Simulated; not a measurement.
# Infrared and Raman spectrum of CaI₂ from first principles

A single layer of CaI₂ with a hexagonal cell, 3.5 Å from its lowest to its highest nuclei; a = 4.346 Å in the plane. The modes were computed with LDA by linear response (a plane-wave cutoff of 420 eV and 6 × 6 × 1 k-points). Each line is drawn with a width of 12 cm⁻¹, chosen for the plot; the lines are those of transverse modes.

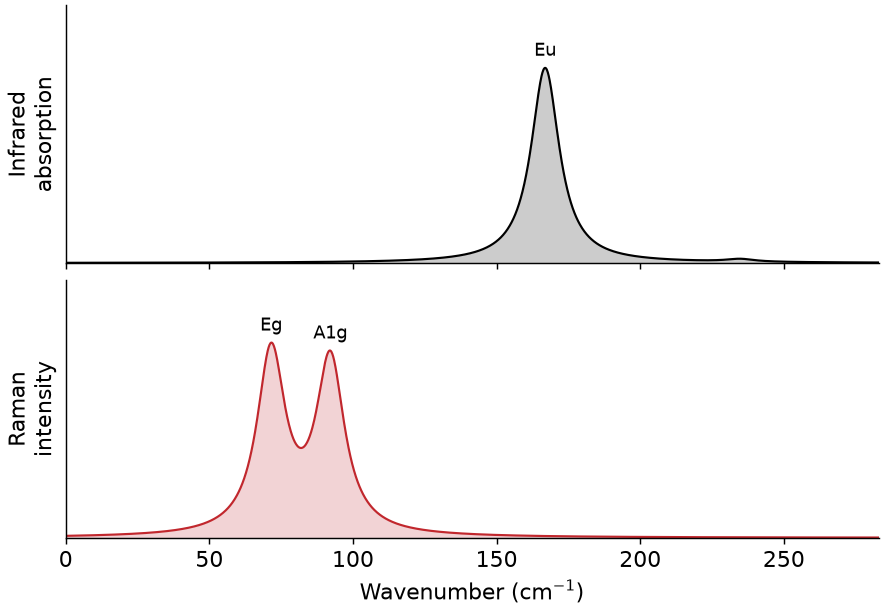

The primitive cell has three atoms, so there are 6 optical modes at the zone centre; they fall on four frequencies. In the infrared spectrum the Eu mode at 166.9 cm⁻¹ stands out. In the Raman spectrum the Eg mode at 71.5 cm⁻¹ is the strongest. The crystal has a centre of inversion, so no mode shows in both spectra.

Cost of the run (DFPT phonons and Raman tensors, LDA, CaI2, 3 atoms, k-mesh 6×6×1, cutoff 420 eV): 2.4 min of wall time on 8 threads of Arm Neoverse V2, shared host.
